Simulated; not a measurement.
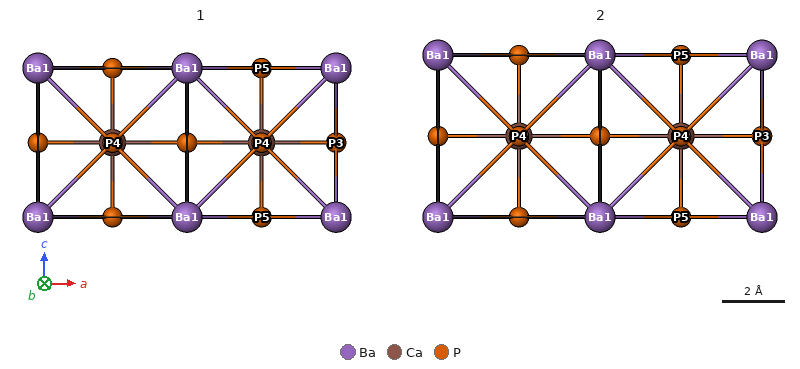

Two geometries of crystalline BaCaP3 (built on the cubic perovskite type) (coarse preliminary run), drawn at one scale. One is the start of a relaxation, the other its converged end. Style: ball-and-stick. Shown: the cell of the calculation, repeated 2 × 1 × 1 with one cell outlined, along the b axis.

These are results of an electronic-structure code, DFT PBE, scalar-relativistic, plane waves, PAW, not measurements. Settings: plane-wave cutoff 420 eV; k-point mesh 4 × 4 × 4; occupations gaussian; smearing width 0.1 eV; no spin polarisation; cell and atoms relaxed; force threshold 0.04 eV/Å; at most 70 steps.

### Which of the two is the end point?

Structure 2 is the relaxed one. Case: cubic perovskite type (Pm-3m, No. 221). The energy falls by 1.240 eV per cell of the calculation in 3 accepted moves (4 points after the start). All forces vanish by symmetry, so only the cell relaxes. Pressure: 14.94 GPa at the start and 0.32 GPa at the end. At 1 point the geometry stayed and the basis and grid were re-selected for the new cell (energy shift of 14.0 meV per cell of the calculation at most each time). No atom moves by more than 0.005 Å relative to the cell. Cell: a = b = c 4.812 → 5.231 Å (+8.7 %). Volume +28.4 %. Some distances before and after: Ba–P 3.403 → 3.699 Å, Ca–P 2.406 → 2.615 Å. The space group stays Pm-3m (No. 221).

The PBE cell relaxation behind this (5 atoms in its input) took 17 s on one thread of Arm Neoverse V1, with a peak memory of 0.36 GiB. Launch command: `dft run input.yaml --threads 1 --pin off --max-ram 2560MiB --backend cpu --events-out ev --progress --plain --runs-dir out`. The host was shared with other jobs. The program was a development build.
